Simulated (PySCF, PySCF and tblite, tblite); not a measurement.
# C₅H₁₀Se: telling isomers apart by computed NMR, part 2 of 3

PySCF and tblite. Atoms count from 0.

## (7) Shieldings, isomer B, conformer 1: PBE0/pcSseg-1

The job: settings as JSON, then the geometry in Å.

```
{"job": {"xc": "PBE0", "basis": "pcSseg-1", "kind": "nmr", "pop": false}, "charge": 0, "multiplicity": 1}
C      1.799047    -0.433639    -0.419326
C      0.487892    -0.110195     0.287014
C     -0.726417    -0.701484    -0.429295
C     -1.969879    -0.244948     0.311292
Se    -1.651067     1.649142     0.793597
C      0.259307     1.393872     0.361642
H      2.636076     0.026533     0.100879
H      1.782818    -0.062438    -1.442220
H      1.959120    -1.509178    -0.445078
H      0.518949    -0.514372     1.305167
H     -0.679053    -1.791655    -0.453164
H     -0.747936    -0.335051    -1.458247
H     -2.113963    -0.799837     1.239862
H     -2.875294    -0.308416    -0.290322
H      0.449771     1.872354    -0.601300
H      0.863030     1.878257     1.128088
```

Log:

```text
coarse grid: 57952 points
cycle   1  E = -2597.2671702171  dE = -4.555e-01  |g| = 7.154e-01  |ddm| = 3.631e+00
cycle   2  E = -2597.2664613952  dE =  7.088e-04  |g| = 5.035e-01  |ddm| = 6.077e-01
cycle   3  E = -2597.2987235645  dE = -3.226e-02  |g| = 1.584e-01  |ddm| = 4.751e-01
cycle   4  E = -2597.3047656200  dE = -6.042e-03  |g| = 3.668e-02  |ddm| = 2.113e-01
cycle   5  E = -2597.3051260896  dE = -3.605e-04  |g| = 8.934e-03  |ddm| = 4.248e-02
cycle   6  E = -2597.3051450334  dE = -1.894e-05  |g| = 1.067e-03  |ddm| = 8.144e-03
cycle   7  E = -2597.3051452880  dE = -2.546e-07  |g| = 4.293e-04  |ddm| = 1.647e-03
final grid: 122840 points
cycle   8  E = -2597.3052089899  dE = -1.321e-08  |g| = 5.340e-04  |ddm| = 1.718e-03
cycle   9  E = -2597.3052089390  dE =  5.085e-08  |g| = 6.947e-04  |ddm| = 1.001e-03
cycle  10  E = -2597.3052090600  dE = -1.209e-07  |g| = 5.940e-05  |ddm| = 6.003e-04
cycle  11  E = -2597.3052090608  dE = -8.554e-10  |g| = 7.337e-06  |ddm| = 5.751e-05
converged SCF energy = -2597.3052090608

GIAO shielding tensors (ppm)
atom      isotropic    diamagn.    paramagn.     s11        s22        s33       span
  0 C      165.817     245.208     -79.391    149.302    159.351    188.798     39.496
  1 C      142.224     246.895    -104.671    116.526    148.059    162.087     45.561
  2 C      142.885     247.690    -104.805    113.508    151.491    163.657     50.149
  3 C      151.872     245.865     -93.992    112.709    166.279    176.629     63.920
  4 Se    1565.081    2997.413   -1432.332   1076.458   1391.103   2227.683   1151.224
  5 C      145.628     246.400    -100.772    105.197    153.310    178.379     73.182
  6 H       30.370      28.913       1.457     25.393     27.998     37.718     12.325
  7 H       30.972      29.749       1.223     27.027     29.047     36.843      9.816
  8 H       30.269      29.234       1.035     25.219     27.755     37.832     12.613
  9 H       29.821      32.002      -2.180     25.735     28.467     35.262      9.527
 10 H       29.718      30.793      -1.076     24.310     28.080     36.763     12.453
 11 H       30.401      31.215      -0.814     25.952     29.107     36.143     10.191
 12 H       28.630      29.364      -0.733     22.255     26.476     37.160     14.905
 13 H       28.896      28.655       0.241     22.806     26.437     37.444     14.637
 14 H       29.158      30.310      -1.152     22.669     28.414     36.392     13.724
 15 H       28.955      29.819      -0.864     22.908     27.618     36.339     13.430
```

Run time: 20 s. Hardware: 1 thread of Arm Neoverse V2, shared host.

In short: HOMO -5.86 eV, LUMO 0.41 eV; dipole 2.11 D.

## (8) Shieldings, isomer B, conformer 2: PBE0/pcSseg-1

The job: settings as JSON, then the geometry in Å.

```
{"job": {"xc": "PBE0", "basis": "pcSseg-1", "kind": "nmr", "pop": false}, "charge": 0, "multiplicity": 1}
C      1.248695    -0.831424    -0.682450
C      0.642033    -0.055819     0.481850
C     -0.794017    -0.494028     0.780249
C     -1.696164    -0.046402    -0.358653
Se    -1.020794     1.720763    -0.940326
C      0.583568     1.435876     0.179299
H      0.725444    -0.600690    -1.607820
H      1.188123    -1.902659    -0.503599
H      2.295132    -0.563238    -0.809873
H      1.260736    -0.214378     1.372626
H     -1.119061    -0.021499     1.709944
H     -0.856416    -1.576046     0.908081
H     -2.735890     0.059371    -0.051406
H     -1.645644    -0.721609    -1.213345
H      1.457243     1.793030    -0.364234
H      0.459413     2.027697     1.088246
```

Log:

```text
coarse grid: 57952 points
cycle   1  E = -2597.2662554073  dE = -4.506e-01  |g| = 7.181e-01  |ddm| = 3.616e+00
cycle   2  E = -2597.2642406432  dE =  2.015e-03  |g| = 5.123e-01  |ddm| = 6.178e-01
cycle   3  E = -2597.2982312939  dE = -3.399e-02  |g| = 1.620e-01  |ddm| = 4.785e-01
cycle   4  E = -2597.3044941306  dE = -6.263e-03  |g| = 3.753e-02  |ddm| = 2.042e-01
cycle   5  E = -2597.3048624834  dE = -3.684e-04  |g| = 8.771e-03  |ddm| = 4.185e-02
cycle   6  E = -2597.3048803550  dE = -1.787e-05  |g| = 1.180e-03  |ddm| = 7.641e-03
cycle   7  E = -2597.3048806221  dE = -2.671e-07  |g| = 4.195e-04  |ddm| = 1.614e-03
final grid: 122840 points
cycle   8  E = -2597.3048822664  dE = -4.240e-08  |g| = 5.068e-04  |ddm| = 2.379e-03
cycle   9  E = -2597.3048822275  dE =  3.888e-08  |g| = 6.518e-04  |ddm| = 9.605e-04
cycle  10  E = -2597.3048823247  dE = -9.721e-08  |g| = 4.605e-05  |ddm| = 5.452e-04
cycle  11  E = -2597.3048823253  dE = -5.339e-10  |g| = 9.108e-06  |ddm| = 4.864e-05
converged SCF energy = -2597.3048823253

GIAO shielding tensors (ppm)
atom      isotropic    diamagn.    paramagn.     s11        s22        s33       span
  0 C      167.890     247.297     -79.407    142.002    170.762    190.906     48.904
  1 C      145.146     245.633    -100.487    119.967    152.693    162.777     42.810
  2 C      145.464     247.069    -101.604    116.672    150.545    169.177     52.505
  3 C      154.662     246.464     -91.802    112.421    167.626    183.939     71.517
  4 Se    1634.697    2997.571   -1362.874   1124.248   1423.465   2356.377   1232.129
  5 C      145.219     246.537    -101.318    106.047    153.975    175.633     69.587
  6 H       30.155      29.895       0.259     24.421     31.214     34.828     10.408
  7 H       31.120      30.004       1.116     25.978     28.506     38.875     12.897
  8 H       30.759      29.539       1.220     25.880     27.800     38.596     12.716
  9 H       29.249      31.127      -1.878     24.948     25.975     36.825     11.877
 10 H       29.967      30.653      -0.687     24.722     27.188     37.990     13.269
 11 H       29.895      30.486      -0.590     24.841     27.131     37.714     12.873
 12 H       28.804      28.747       0.057     22.343     26.375     37.693     15.350
 13 H       28.731      29.718      -0.987     23.492     25.756     36.946     13.454
 14 H       29.220      29.955      -0.735     23.900     26.797     36.964     13.064
 15 H       28.524      29.902      -1.378     21.383     26.671     37.517     16.134
```

Wall time 22 s (1 thread of Arm Neoverse V2, shared host); peak memory 0.9 GiB.

Key values: HOMO -5.88 eV, LUMO 0.44 eV; dipole 2.02 D.

## (9) The ensemble, isomer B: properties at PBE0/pcSseg-1

The job: settings as JSON, then the geometry in Å.

```
{"job": {"study": "conf", "smiles": "C[C@@H]1CC[Se]C1", "search": {"seed": 6057, "n_embed": 60, "ff_keep": 14, "window": 2.5, "nmax": 6, "temps": [250, 298.15, 350], "t_ref": 298.15, "order": 0.002}, "level": {"nmr": {"xc": "PBE0", "basis": "pcSseg-1"}}, "kind": "conf"}, "charge": 0, "multiplicity": 1}
C      1.799047    -0.433639    -0.419326
C      0.487892    -0.110195     0.287014
C     -0.726417    -0.701484    -0.429295
C     -1.969879    -0.244948     0.311292
Se    -1.651067     1.649142     0.793597
C      0.259307     1.393872     0.361642
H      2.636076     0.026533     0.100879
H      1.782818    -0.062438    -1.442220
H      1.959120    -1.509178    -0.445078
H      0.518949    -0.514372     1.305167
H     -0.679053    -1.791655    -0.453164
H     -0.747936    -0.335051    -1.458247
H     -2.113963    -0.799837     1.239862
H     -2.875294    -0.308416    -0.290322
H      0.449771     1.872354    -0.601300
H      0.863030     1.878257     1.128088
```

Log:

```text
conformer  sym    E(xTB)   E(DFT)   G(298.15 K)  weight  dipole/D
    1     C1      0.000    0.161    0.000   0.5184    2.109
    2     C1      0.442    0.000    0.044   0.4816    2.017

mean shielding (ppm) by class
class atoms           250 K   298.15 K      350 K
  0 C  0            166.841    166.815    166.794
  1 C  1            143.667    143.631    143.602
  2 C  2            144.159    144.127    144.101
  3 C  3             153.25    153.216    153.188
  4 Se 4           1599.465   1598.609   1597.908
  5 C  5            145.426    145.431    145.435
  6 H  6,7,8         30.606     30.605     30.603
  7 H  9             29.539     29.546     29.552
  8 H  10            29.841     29.838     29.835
  9 H  11            30.151     30.157     30.162
 10 H  12            28.716     28.714     28.712
 11 H  13            28.814     28.816     28.818
 12 H  14            29.189     29.188     29.187
 13 H  15            28.742     28.747     28.752
```

The search (ETKDG and KDG, UFF, GFN2-xTB) embedded 60 structures, kept 2 distinct ones after the force field and 2 after xTB; 2 were carried on (window 2.5 kcal/mol at the search's own energies). Energies: PBE0/pcSseg-1 with D3(BJ).

The conformers at 298 K:

```csv
no.,group,mirror pair,ΔE xTB,ΔE DFT,ΔG,weight (%),μ (D),"A, B, C (GHz)"
1,C1,no,0.00,0.16,0.00,51.8,2.11,"4.93, 1.54, 1.24"
2,C1,no,0.44,0.00,0.04,48.2,2.02,"3.98, 1.81, 1.56"
```

Energies in kcal/mol. ΔG holds xTB vibrations and rotation, symmetry numbers and mirror pairs.

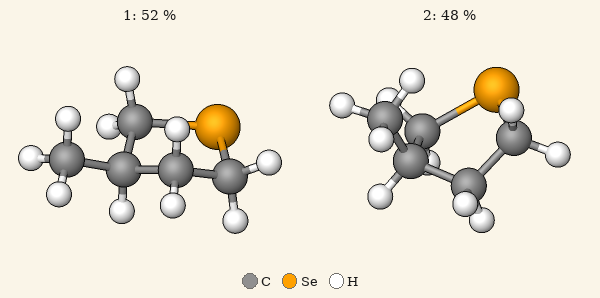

The conformers with their weights.

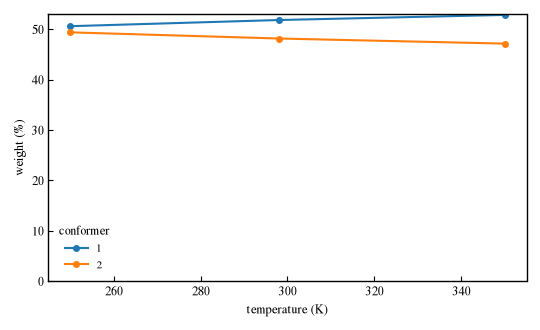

Weights against temperature.

How the weights hang on the way they are made:

```csv
scheme,1,2,mean μ (D)
DFT free energy,52,48,2.06
"DFT energy, symmetry counted",43,57,2.06
DFT energy alone,43,57,2.06
"xTB energy, symmetry counted",68,32,2.08
xTB free energy,75,25,2.09
lowest conformer only,100,0,2.11
equal weights,50,50,2.06
conformers found from three starts alone,100,0,2.11
```

Shifts against references run at the same level (⁷⁷Se Me2Se 1758, ¹³C TMS 186.9, ¹H TMS 31.72 ppm of shielding), by class of atoms, at 298 K:

```csv
atoms,environment,no. 1,no. 2,average
C1,sp3 CH in a ring,44.7,41.8,43.3
C2,sp3 CH2 in a ring,44.0,41.5,42.8
C5,sp3 CH2 bonded to Se,41.3,41.7,41.5
C3,sp3 CH2 bonded to Se,35.1,32.3,33.7
C0,methyl carbon,21.1,19.0,20.1
H12,hydrogen on an sp3 CH2 bonded to Se,3.09,2.91,3.00
H15,hydrogen on an sp3 CH2 bonded to Se,2.76,3.19,2.97
H13,hydrogen on an sp3 CH2 bonded to Se,2.82,2.99,2.90
H14,hydrogen on an sp3 CH2 bonded to Se,2.56,2.50,2.53
H9,hydrogen on an sp3 CH in a ring,1.90,2.47,2.17
H10,hydrogen on an sp3 CH2 in a ring,2.00,1.75,1.88
H11,hydrogen on an sp3 CH2 in a ring,1.32,1.82,1.56
"H6, H7, H8",hydrogen on a methyl carbon,1.18,1.04,1.11
Se4,"selenium bonded to 2 C, in a 5-membered ring",193,124,160
```

Effective distances for nuclear Overhauser effects, ⟨r⁻⁶⟩^(−1/6) over all pairs of two classes (Å): H10···H11 1.77; H12···H13 1.78; H14···H15 1.78; H9···H15 2.41; H10···H12 2.41; H11···H13 2.42; H9···H10 2.45; H6···H9 2.60.

## (10) Shieldings, isomer A, conformer 1: HCTH407/pcSseg-1 in dimethylsulfoxide

The job: settings as JSON, then the geometry in Å.

```
{"job": {"xc": "HCTH407", "basis": "pcSseg-1", "solvent": "dimethylsulfoxide", "kind": "nmr", "pop": false}, "charge": 0, "multiplicity": 1}
C     -2.187825     0.431756     0.114533
C     -0.866515    -0.066052    -0.437241
C      0.055353    -0.665092     0.616685
C      1.469274    -0.697217     0.050607
C      1.813913     0.717921    -0.380456
Se     0.194986     1.418237    -1.272338
H     -2.741281    -0.395666     0.556995
H     -2.793171     0.869705    -0.676984
H     -2.021693     1.187921     0.879369
H     -1.042045    -0.787563    -1.241689
H     -0.286782    -1.665781     0.887580
H      0.037341    -0.041357     1.513788
H      1.500725    -1.366308    -0.812310
H      2.187602    -1.055170     0.790439
H      2.649476     0.763587    -1.077415
H      2.023043     1.360022     0.477025
```

Log:

```text
coarse grid: 57952 points
cycle   1  E = -2599.0720392853  dE = -6.514e-01  |g| = 7.503e-01  |ddm| = 3.661e+00
cycle   2  E = -2598.9619260577  dE =  1.101e-01  |g| = 8.604e-01  |ddm| = 1.309e+00
cycle   3  E = -2599.1364788083  dE = -1.746e-01  |g| = 2.513e-01  |ddm| = 1.018e+00
cycle   4  E = -2599.1519947180  dE = -1.552e-02  |g| = 8.923e-02  |ddm| = 3.239e-01
cycle   5  E = -2599.1539929967  dE = -1.998e-03  |g| = 1.271e-02  |ddm| = 8.296e-02
cycle   6  E = -2599.1540192851  dE = -2.629e-05  |g| = 3.764e-03  |ddm| = 1.455e-02
cycle   7  E = -2599.1540225929  dE = -3.308e-06  |g| = 1.649e-03  |ddm| = 5.227e-03
final grid: 122840 points
cycle   8  E = -2599.1537490045  dE =  1.731e-06  |g| = 3.175e-03  |ddm| = 6.014e-03
cycle   9  E = -2599.1537414149  dE =  7.590e-06  |g| = 6.114e-03  |ddm| = 8.753e-03
cycle  10  E = -2599.1537517402  dE = -1.033e-05  |g| = 3.220e-04  |ddm| = 5.835e-03
cycle  11  E = -2599.1537517545  dE = -1.425e-08  |g| = 4.670e-05  |ddm| = 2.407e-04
cycle  12  E = -2599.1537517550  dE = -5.648e-10  |g| = 1.064e-05  |ddm| = 5.107e-05
converged SCF energy = -2599.1537517550

GIAO shielding tensors (ppm)
atom      isotropic    diamagn.    paramagn.     s11        s22        s33       span
  0 C      159.580     245.020     -85.441    140.752    154.804    183.183     42.432
  1 C      125.548     245.491    -119.942     78.434    143.639    154.572     76.138
  2 C      137.418     247.621    -110.202    110.119    145.302    156.834     46.716
  3 C      144.569     247.574    -103.005    115.048    155.302    163.358     48.310
  4 C      143.190     247.162    -103.972    101.193    158.921    169.455     68.262
  5 Se    1382.699    3002.504   -1619.805    953.183   1161.693   2033.222   1080.039
  6 H       29.937      28.508       1.429     25.090     27.108     37.612     12.522
  7 H       29.957      28.526       1.431     24.735     27.995     37.141     12.406
  8 H       30.503      29.700       0.804     26.876     29.128     35.506      8.629
  9 H       27.485      31.290      -3.804     22.781     25.809     33.866     11.086
 10 H       29.303      30.606      -1.302     24.679     27.232     35.999     11.319
 11 H       30.224      31.814      -1.589     26.085     29.084     35.504      9.419
 12 H       29.687      30.492      -0.805     25.527     27.157     36.378     10.851
 13 H       29.252      28.923       0.329     23.901     26.575     37.280     13.379
 14 H       28.579      28.698      -0.119     22.688     26.264     36.785     14.097
 15 H       28.226      29.797      -1.571     22.125     26.179     36.373     14.248
```

Wall time 18 s (1 thread of Arm Neoverse V2, shared host); peak memory 0.91 GiB.

This run: HOMO -4.97 eV, LUMO -0.69 eV; dipole 2.63 D.

## (11) Single-point energy, isomer A, conformer 1: OLYP/6-311G** in dimethylsulfoxide

The job, as its differences from that of step 10:

```diff
@@ -1,2 +1,2 @@
-{"job": {"xc": "HCTH407", "basis": "pcSseg-1", "solvent": "dimethylsulfoxide", "kind": "nmr", "pop": false}, "charge": 0, "multiplicity": 1}
+{"job": {"xc": "OLYP", "basis": "6-311G**", "solvent": "dimethylsulfoxide", "kind": "sp"}, "charge": 0, "multiplicity": 1}
 C     -2.187825     0.431756     0.114533
```

Log:

```text
coarse grid: 57952 points
cycle   1  E = -2598.6180694403  dE = -2.510e+00  |g| = 1.923e+00  |ddm| = 3.182e+00
cycle   2  E = -2598.4897458520  dE =  1.283e-01  |g| = 1.100e+00  |ddm| = 1.323e+00
cycle   3  E = -2598.5486078234  dE = -5.886e-02  |g| = 8.471e-01  |ddm| = 1.439e+00
cycle   4  E = -2598.7101273020  dE = -1.615e-01  |g| = 1.490e-01  |ddm| = 7.707e-01
cycle   5  E = -2598.7156482712  dE = -5.521e-03  |g| = 4.079e-02  |ddm| = 1.454e-01
cycle   6  E = -2598.7159952591  dE = -3.470e-04  |g| = 1.028e-02  |ddm| = 3.131e-02
cycle   7  E = -2598.7160172690  dE = -2.201e-05  |g| = 4.165e-03  |ddm| = 1.146e-02
cycle   8  E = -2598.7160218418  dE = -4.573e-06  |g| = 7.778e-04  |ddm| = 3.824e-03
final grid: 122840 points
cycle   9  E = -2598.7159417436  dE =  1.489e-07  |g| = 1.328e-03  |ddm| = 4.029e-03
cycle  10  E = -2598.7159403396  dE =  1.404e-06  |g| = 2.634e-03  |ddm| = 3.474e-03
cycle  11  E = -2598.7159422402  dE = -1.901e-06  |g| = 1.442e-04  |ddm| = 2.252e-03
cycle  12  E = -2598.7159422440  dE = -3.830e-09  |g| = 2.734e-05  |ddm| = 1.073e-04
cycle  13  E = -2598.7159422442  dE = -1.796e-10  |g| = 6.496e-06  |ddm| = 2.293e-05
converged SCF energy = -2598.7159422442
```

It took 11 s on 1 thread of Arm Neoverse V2, shared host.

Key values: HOMO -4.69 eV, LUMO -0.42 eV; dipole 2.83 D.

## (12) Shieldings, isomer A, conformer 2: HCTH407/pcSseg-1 in dimethylsulfoxide

The job: settings as JSON, then the geometry in Å.

```
{"job": {"xc": "HCTH407", "basis": "pcSseg-1", "solvent": "dimethylsulfoxide", "kind": "nmr", "pop": false}, "charge": 0, "multiplicity": 1}
C      1.815998     0.276248    -0.794070
C      0.914800     0.536615     0.400685
C      0.104762    -0.682148     0.832328
C     -1.129850    -0.788215    -0.056602
C     -1.857637     0.541377     0.021738
Se    -0.453552     1.932934    -0.034490
H      1.244778    -0.097856    -1.640395
H      2.575910    -0.459782    -0.534135
H      2.314630     1.194328    -1.098846
H      1.509055     0.930579     1.229385
H     -0.214695    -0.560791     1.870034
H      0.718854    -1.581849     0.765013
H     -1.783141    -1.598743     0.271393
H     -0.827406    -0.989679    -1.085808
H     -2.392307     0.651629     0.966770
H     -2.547797     0.704298    -0.804732
```

Log:

```text
coarse grid: 57952 points
cycle   1  E = -2599.0699353926  dE = -6.491e-01  |g| = 7.544e-01  |ddm| = 3.657e+00
cycle   2  E = -2598.9505191448  dE =  1.194e-01  |g| = 8.851e-01  |ddm| = 1.332e+00
cycle   3  E = -2599.1348553471  dE = -1.843e-01  |g| = 2.566e-01  |ddm| = 1.053e+00
cycle   4  E = -2599.1511280876  dE = -1.627e-02  |g| = 8.543e-02  |ddm| = 3.293e-01
cycle   5  E = -2599.1529502926  dE = -1.822e-03  |g| = 1.445e-02  |ddm| = 8.096e-02
cycle   6  E = -2599.1529858764  dE = -3.558e-05  |g| = 3.817e-03  |ddm| = 1.525e-02
cycle   7  E = -2599.1529892533  dE = -3.377e-06  |g| = 1.725e-03  |ddm| = 5.286e-03
final grid: 122840 points
cycle   8  E = -2599.1526780698  dE =  1.673e-06  |g| = 3.329e-03  |ddm| = 6.830e-03
cycle   9  E = -2599.1526699773  dE =  8.092e-06  |g| = 6.345e-03  |ddm| = 9.132e-03
cycle  10  E = -2599.1526810509  dE = -1.107e-05  |g| = 3.532e-04  |ddm| = 6.073e-03
cycle  11  E = -2599.1526810708  dE = -1.987e-08  |g| = 4.444e-05  |ddm| = 2.864e-04
cycle  12  E = -2599.1526810713  dE = -4.929e-10  |g| = 1.394e-05  |ddm| = 5.362e-05
converged SCF energy = -2599.1526810713

GIAO shielding tensors (ppm)
atom      isotropic    diamagn.    paramagn.     s11        s22        s33       span
  0 C      156.230     246.354     -90.124    130.743    151.879    186.069     55.327
  1 C      128.190     245.287    -117.096     88.758    138.022    157.790     69.032
  2 C      139.945     247.287    -107.342    113.459    148.025    158.351     44.893
  3 C      149.023     247.232     -98.209    118.681    159.386    169.002     50.321
  4 C      143.821     246.807    -102.986    102.294    160.518    168.652     66.358
  5 Se    1357.434    3002.361   -1644.927    993.595   1065.997   2012.710   1019.115
  6 H       30.259      30.332      -0.073     26.356     29.523     34.897      8.541
  7 H       30.287      29.088       1.199     25.248     26.929     38.682     13.434
  8 H       30.336      29.185       1.151     25.363     28.624     37.021     11.658
  9 H       27.641      30.687      -3.046     23.191     25.446     34.286     11.096
 10 H       29.727      30.865      -1.138     25.145     26.977     37.058     11.913
 11 H       29.607      30.796      -1.188     24.862     27.356     36.604     11.742
 12 H       29.379      28.978       0.401     23.932     26.699     37.507     13.575
 13 H       29.549      30.870      -1.320     25.573     27.441     35.634     10.061
 14 H       28.477      29.310      -0.833     21.729     26.440     37.262     15.534
 15 H       28.510      28.854      -0.344     22.772     26.184     36.574     13.801
```

It took 17 s on 1 thread of Arm Neoverse V2, shared host.

Key values: HOMO -4.98 eV, LUMO -0.65 eV; dipole 2.60 D.

## (13) Single-point energy, isomer A, conformer 2: OLYP/6-311G** in dimethylsulfoxide

The job, as its differences from that of step 12:

```diff
@@ -1,2 +1,2 @@
-{"job": {"xc": "HCTH407", "basis": "pcSseg-1", "solvent": "dimethylsulfoxide", "kind": "nmr", "pop": false}, "charge": 0, "multiplicity": 1}
+{"job": {"xc": "OLYP", "basis": "6-311G**", "solvent": "dimethylsulfoxide", "kind": "sp"}, "charge": 0, "multiplicity": 1}
 C      1.815998     0.276248    -0.794070
```

Log:

```text
coarse grid: 57952 points
cycle   1  E = -2598.6155492760  dE = -2.507e+00  |g| = 1.925e+00  |ddm| = 3.176e+00
cycle   2  E = -2598.4770106228  dE =  1.385e-01  |g| = 1.122e+00  |ddm| = 1.354e+00
cycle   3  E = -2598.5354456852  dE = -5.844e-02  |g| = 8.736e-01  |ddm| = 1.516e+00
cycle   4  E = -2598.7091862049  dE = -1.737e-01  |g| = 1.454e-01  |ddm| = 8.267e-01
cycle   5  E = -2598.7142348505  dE = -5.049e-03  |g| = 4.374e-02  |ddm| = 1.447e-01
cycle   6  E = -2598.7146469076  dE = -4.121e-04  |g| = 1.117e-02  |ddm| = 3.414e-02
cycle   7  E = -2598.7146721682  dE = -2.526e-05  |g| = 4.284e-03  |ddm| = 1.208e-02
cycle   8  E = -2598.7146770413  dE = -4.873e-06  |g| = 8.000e-04  |ddm| = 3.949e-03
final grid: 122840 points
cycle   9  E = -2598.7146093278  dE = -1.659e-08  |g| = 1.373e-03  |ddm| = 5.224e-03
cycle  10  E = -2598.7146078832  dE =  1.445e-06  |g| = 2.686e-03  |ddm| = 3.598e-03
cycle  11  E = -2598.7146098503  dE = -1.967e-06  |g| = 1.658e-04  |ddm| = 2.320e-03
cycle  12  E = -2598.7146098552  dE = -4.897e-09  |g| = 3.381e-05  |ddm| = 1.252e-04
cycle  13  E = -2598.7146098554  dE = -2.597e-10  |g| = 9.996e-06  |ddm| = 3.116e-05
converged SCF energy = -2598.7146098554
```

Run time: 11 s. Hardware: 1 thread of Arm Neoverse V2, shared host.

Key values: HOMO -4.70 eV, LUMO -0.39 eV; dipole 2.82 D.

(Continued in part 3 of 3.)
